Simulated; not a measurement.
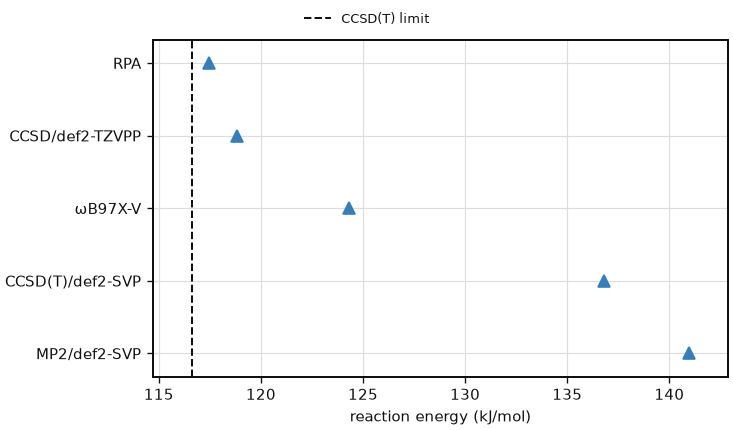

Electronic reaction energy of CH₃BF₂Se (C[Se]B(F)F) + H₂ ([H][H]) → CH₄BFSe (C[Se]BF) + HF (F) (SMILES in brackets) at several levels (functionals in def2-TZVPP unless a basis is named), isolated molecules at PBE0-D4 triple-zeta geometries, minima by their frequencies, no zero-point or thermal terms. The line is frozen-core CCSD(T) at the basis limit (MP2 extrapolated from triple and quadruple zeta, plus CCSD(T) less MP2 in a smaller set). RPA holds a correlation term that converges slowly with the basis, so part of the distance to the limit is basis error. The distance of CCSD/def2-TZVPP, CCSD(T)/def2-SVP and MP2/def2-SVP to the limit includes basis error.

### What range do the values span, the line included?

From 116.6 kJ/mol (CCSD(T) limit) to 140.9 kJ/mol (MP2/def2-SVP).

### Which level comes closest to the line (CCSD(T) limit), and which misses most?

Closest RPA (117.4 kJ/mol), against 116.6 kJ/mol; farthest MP2/def2-SVP (140.9 kJ/mol).

Caveats: no scalar relativity up to krypton; outer-core shells are correlated without core-valence functions, which makes the correlated values less sure; one conformer of each flexible molecule.
